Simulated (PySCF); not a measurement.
**C₅H₁₄N₂SSi: density, localisation and related maps**

Input

```
{"job": {"kind": "nmr", "xc": "PBE0", "basis": "pcSseg-1"}, "charge": 0, "multiplicity": 1}
C      3.063329     1.910998    -1.502914
S      2.058004     1.339084    -0.099060
C      0.485330     1.072341    -0.960563
Si    -0.755575     0.352240     0.286053
N     -0.871610     1.557132     1.511604
C     -2.446914    -0.376467    -0.200002
C     -1.935856    -1.740958     0.264763
N     -0.570029    -1.339150     0.555487
C      0.388758    -2.265671     1.084111
H      2.631877     2.821508    -1.910710
H      3.099724     1.131907    -2.259884
H      4.060459     2.107003    -1.123459
H      0.154522     2.031942    -1.348341
H      0.674611     0.392200    -1.786940
H     -1.472484     1.438747     2.311085
H     -0.070702     2.123552     1.738154
H     -2.723635    -0.362292    -1.247079
H     -3.283956    -0.009021     0.380458
H     -1.975208    -2.518422    -0.505057
H     -2.449596    -2.113299     1.158560
H      0.505287    -3.122314     0.411315
H      1.347762    -1.762682     1.184640
H      0.081152    -2.641395     2.067854
```

Run with:

```sh
OMP_NUM_THREADS=1 python probes_run.py task.json out
```

Geometry: GFN2-xTB.

The calculation used PBE0/pcSseg-1, SCF density, gas phase, non-relativistic in PySCF.

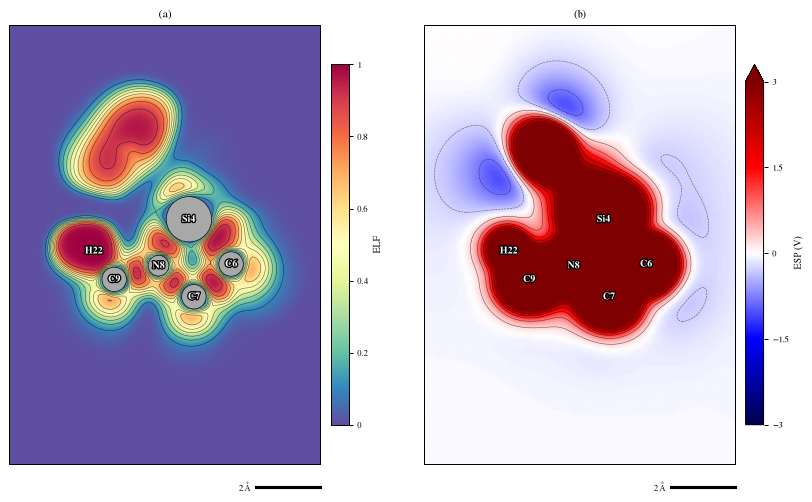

Figure 1. (a) ELF; (b) electrostatic potential on the plane of atoms C6, C7 and N8. Grey discs cover the atomic cores in the ELF map.

Question: Interpret the plot.

Answer: The section cuts through Si, C, N and H sites. C–N (1.43 Å): the ELF peaks at about 0.95 between the atoms; a shared electron pair. C–C (1.53 Å): the ELF peaks at about 0.95 between the atoms; localised, covalent bonding. Si–N (1.72 Å): the ELF peaks at about 0.90 between the atoms; a shared but strongly polarised pair. C–Si (1.90 Å): the ELF peaks at about 0.95 between the atoms (a covalent bond). C–H (1.09 Å): the ELF climbs to about 1 towards the hydrogen, as it does in any bond to H (an ordinary covalent bond to hydrogen). The ELF also peaks beside S2, away from the bonds: lone-pair regions. In this plane, outside the dense part of the molecule, the potential is most negative (−1.0 V) near S2, which lies off the plane.

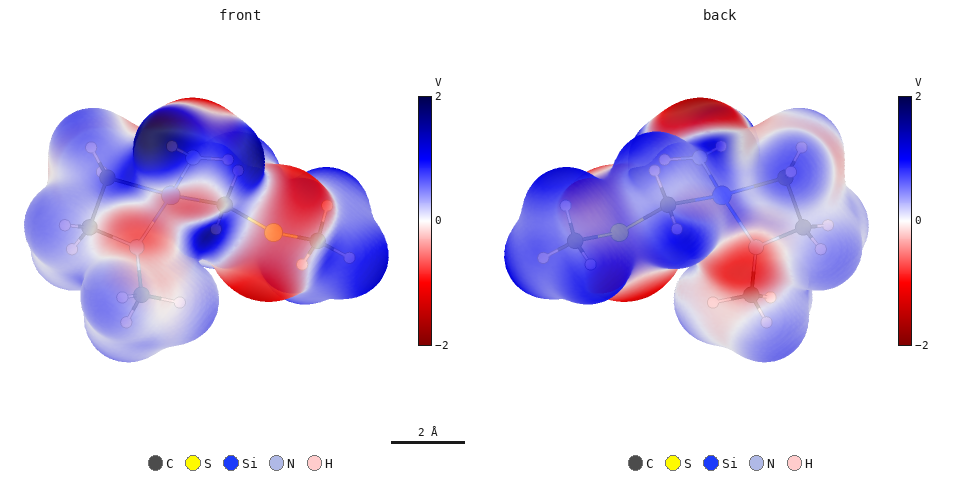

Figure 2. The electrostatic potential painted on the density surface at 0.004 e/bohr³, seen from the front and from behind; red is negative and blue positive.

Question: Describe the electrostatic potential map.

Answer: The most negative region (about −1.5 V) lies over N5, the most positive (about +1.9 V) over H15. N5 is a likely acceptor of a hydrogen bond.

Cost: the PBE0/pcSseg-1 NMR shielding run behind this (23 atoms in its input) needed 1.9 min (wall time) on one thread of Arm Neoverse N1, with a peak memory of 1 GiB. The host was shared with other jobs, which can slow a run.
